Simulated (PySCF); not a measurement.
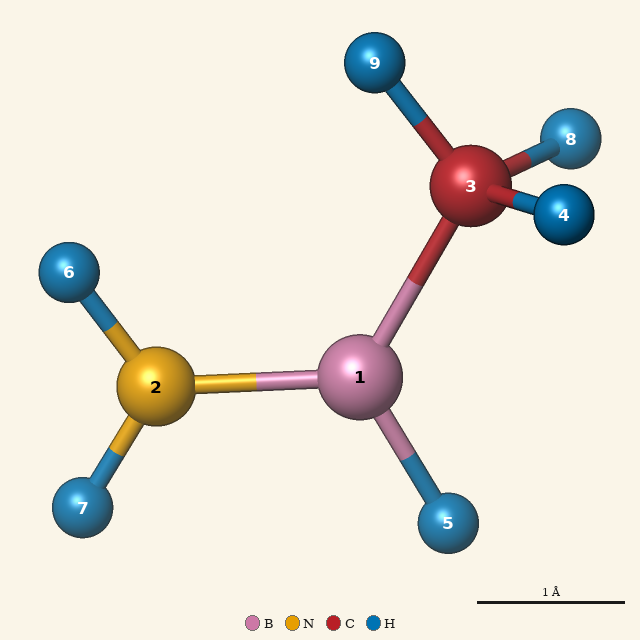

The view is orthographic, and the bar gives the scale. The geometry was computed by an optimisation with PBE0-D4/def2-TZVP. No frequency run is at hand to confirm it as a minimum.

Write Cartesian coordinates in Å in the frame of the picture: x to the right, y up, z towards the viewer, origin at the mean of the atomic positions.

```xyz
9
CH6BN
B    0.11  -0.55  -0.17
N   -1.28  -0.61  -0.22
C    0.86   0.75   0.26
H    1.50   0.56   1.13
H    0.71  -1.55  -0.47
H   -1.88   0.16   0.01
H   -1.78  -1.44  -0.50
H    1.55   1.08  -0.54
H    0.21   1.60   0.50
```

Run time: the PBE0-D4/def2-TZVP run behind this (9 atoms in its input) took 3 min of wall time on 4 threads of Arm Neoverse V1. The host was shared, so the time is rough.
